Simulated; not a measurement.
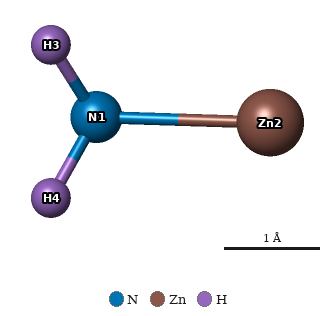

*The structure (ball-and-stick view, seen at a tilt; atoms are numbered from 1 in the order of the input). Sticks mark near contacts.*

Bond lengths as drawn: H–N 1.02 Å and N–Zn 1.89 Å.

# ZnNH₂ (charge +1): single-point calculation

ZnNH₂, charge +1, computed with PBE0/def2-SVPD, RKS.

The geometry is that of the parent species in another charge or spin state. The geometry comes from this level: PBE0-D4/def2-TZVP.

Input file:
```yaml
basis:
  gaussian: {orbitals: def2-SVPD}
crystal:
  periodic: [false, false, false]
  atoms:
    - {symbol: N, position_ang: [-0.287500, 0.194300, 0.090800]}
    - {symbol: Zn, position_ang: [1.472700, -0.164600, 0.686900]}
    - {symbol: H, position_ang: [-0.844000, -0.656000, 0.057600]}
    - {symbol: H, position_ang: [-0.285700, 0.565800, -0.855600]}
total_charge: 1
hamiltonian: {xc: {name: PBE0}}
accuracy: high
output: {orbitals: {seedname: orbitals}}
```

Run on 1 thread of Arm Neoverse V2, 24 GiB of memory available, shared host.

Run as:
```bash
dft run in.yaml --threads 1 --pin off --max-ram 2610MiB --events-out events.jsonl --progress --plain --runs-dir runs
```

The program's output:
```
Functional definition: PBE0
  name "PBE0"
  parameter a = 0.25
  parameter kappa = 0.804
  parameter beta = 0.06672455060314922
  exchange = (1 - a)*pbe_x(kappa = kappa, mu = beta*pi^2/3) + a*exact_x
  correlation = pbe_c(beta = beta)
1330 factors; integrals over basis functions are off by at most 4.1e-9 eV
mean field evaluation 1: about -49894.4649 eV, gradient 1.0e2 eV
mean field evaluation 2: about -49783.4034 eV, gradient 1.7e2 eV
mean field evaluation 4: about -49917.0586 eV, gradient 5.5e0 eV
mean field evaluation 8: about -49917.1267 eV, gradient 8.4e-1 eV
mean field evaluation 16: about -49917.1989 eV, gradient 6.3e-5 eV
mean field -49917.19887650 eV, -1834.4232236189 hartree, gradient 2.3e-9 eV, S^2 0.000000; 0 other end points of the search recorded, 0 dependent functions left out
reference -49917.19887994 eV, -1834.4232237451 hartree; 19, 19 occupied and 51, 51 virtual orbitals, 1330 factors
Total energy: -49917.19887994 eV, -1834.4232237451 hartree
```

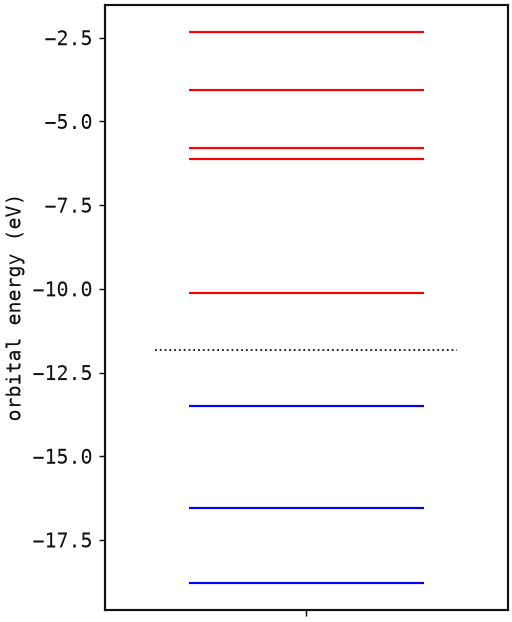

*Orbital energies near the frontier; the dotted line parts filled from empty levels, and levels within 0.02 eV of each other stand side by side.*

Highest filled −13.51 eV, lowest empty −10.13 eV, 3.38 eV apart.

Summary:

```tsv
quantity	value
outcome	converged
total energy	−1834.423224 hartree
basis functions	70
SCF solution under orbital rotations	stable
HOMO	−13.51 eV
LUMO	−10.13 eV
wall time	4.2 s
peak memory	0.18 GiB
```
